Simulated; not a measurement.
# C$_{2}$H$_{3}$FOZn: what the fields show

Input

```
crystal:
  periodic: [false, false, false]
  atoms:
    - { symbol: F, position_ang: [-2.4773, -0.3085, -0.4062] }
    - { symbol: Zn, position_ang: [-1.5467, -0.3137, 1.5762] }
    - { symbol: C, position_ang: [-0.2374, 0.4523, 0.048] }
    - { symbol: C, position_ang: [1.0232, -0.324, -0.4267] }
    - { symbol: O, position_ang: [0.6721, 0.9402, -0.9428] }
    - { symbol: H, position_ang: [0.0327, 0.9457, 1.0335] }
    - { symbol: H, position_ang: [1.877, -0.3384, 0.2298] }
    - { symbol: H, position_ang: [0.7487, -1.1108, -1.1676] }
basis:
  gaussian: { orbitals: def2-SVP }
hamiltonian:
  xc: pbe0
  dispersion: d4
relax:
  f_tol: 0.02
  max_steps: 50
output:
  orbitals: {}
```

Run with:

```sh
dft run input.yaml --threads 2 --pin off --max-ram 3072MiB --backend cpu --events-out ev --progress --plain --runs-dir out
```

The fields are those of the run's last geometry, not of the input's.

Computed with RKS PBE0-D4/def2-SVP.

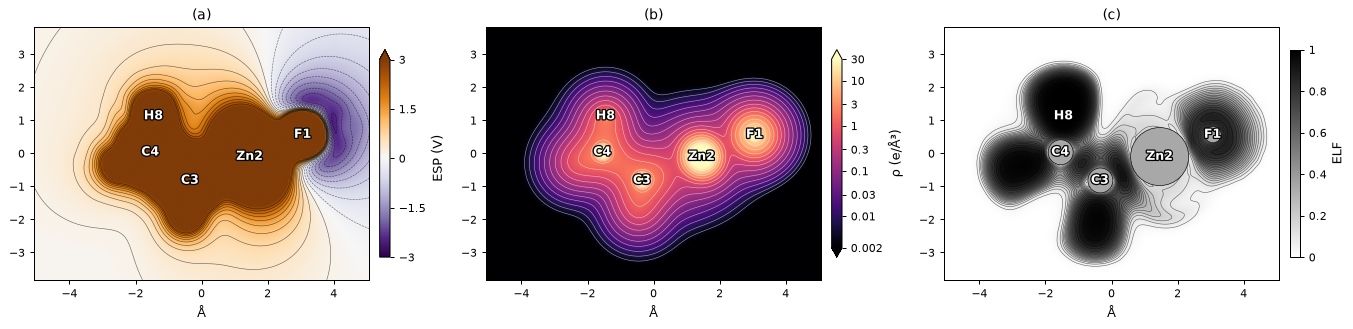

Figure 1. (a) electrostatic potential; (b) electron density; (c) ELF on the plane of atoms Zn2, C3 and C4. Grey discs cover the atomic cores in the ELF map.

### Read the bonding off the picture.

The plane passes through F, Zn, C and H nuclei.
C–C (1.47 Å): the density is about 1.6 e/Å³ at the midpoint; the ELF peaks at about 0.85 between the atoms: a covalent bond.
Zn–F (1.74 Å): the density is about 0.82 e/Å³ at the midpoint; the ELF peaks at about 0.85 in the valence shell of F, 0.5 Å from its nucleus, and is about 0.10 at the midpoint.
C–Zn (1.93 Å): ρ is about 0.77 e/Å³ halfway; the ELF peaks at about 0.95 in the valence shell of C, 0.7 Å from its nucleus, and is about 0.45 at the midpoint.
C–H (1.10 Å): ρ is about 2 e/Å³ halfway; the ELF climbs to about 1 towards the hydrogen, as it does in any bond to H (an ordinary covalent bond to hydrogen).
The ELF also peaks beside F1, away from the bonds: lone-pair regions.
In this plane, outside the dense part of the molecule, the potential is most negative (−2.5 V) near F1.

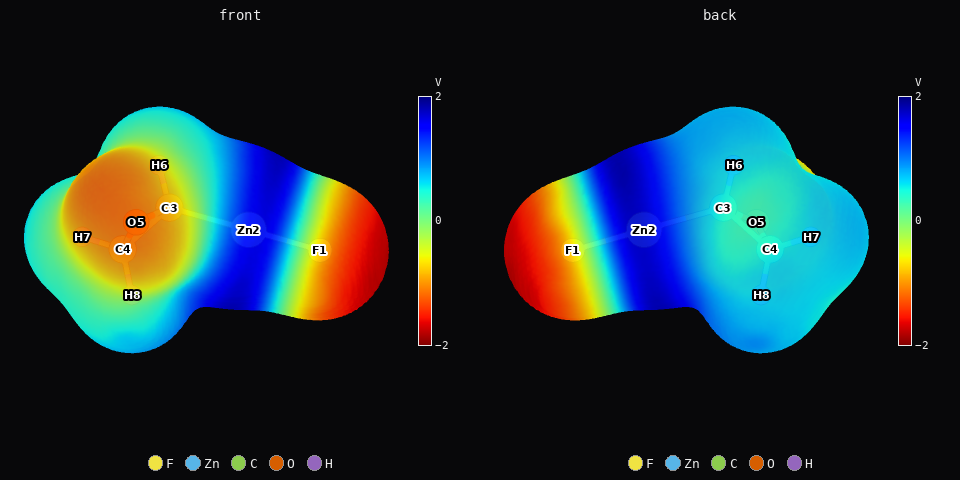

Figure 2. The electrostatic potential painted on the density surface at 0.001 e/bohr³, seen from the front and from behind; the colour scale runs from red (negative) to blue (positive).

### Describe the electrostatic potential map.

The most negative region (about −1.8 V) lies over F1, the most positive (about +1.8 V) over Zn2.

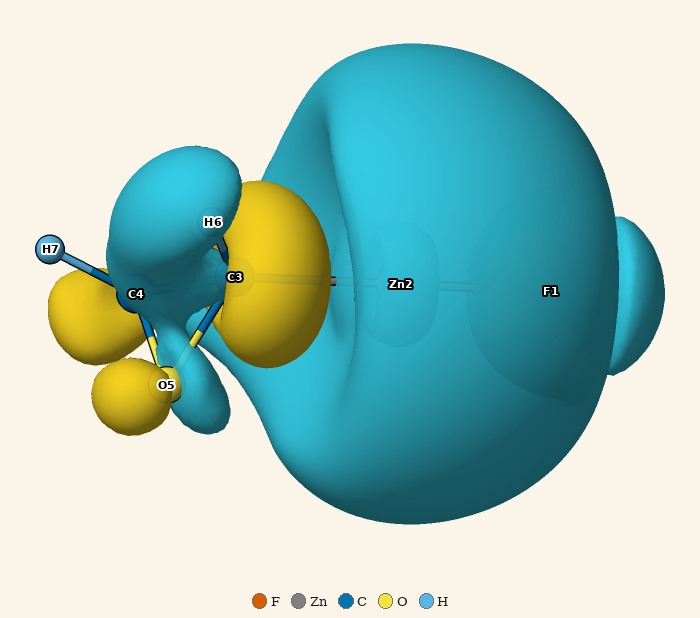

Figure 3. The LUMO at ±0.06 Å⁻³ᐟ² (yellow and cyan are the two phases), seen from one side.

### Describe this orbital and give its energy.

It lies mainly on Zn2 (about 65 %), C3 (about 15 %) and F1 (about 10 %). Its energy is −0.51 eV.

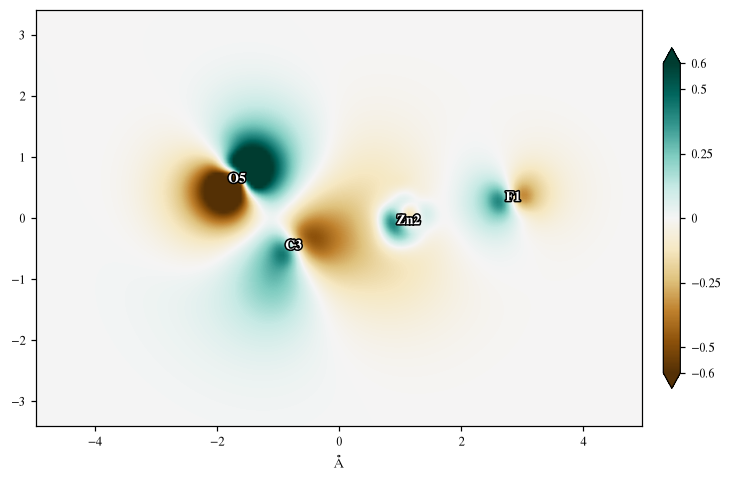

Figure 4. The HOMO on the plane of atoms Zn2, C3 and O5 (values in Å⁻³ᐟ²; the overall sign is arbitrary).

### Describe this orbital and give its energy.

By Hirshfeld shares it lies mainly on O5 (about 55 %), C3 (about 15 %) and Zn2 (about 15 %). Its energy is −7.44 eV.

Run time: the PBE0-D4/def2-SVP relaxation behind this (8 atoms in its input) took 34 s of wall time on 2 threads of Intel Xeon Platinum 8488C (Sapphire Rapids), with a peak memory of 0.25 GiB. The host was shared, and the program was a development build.
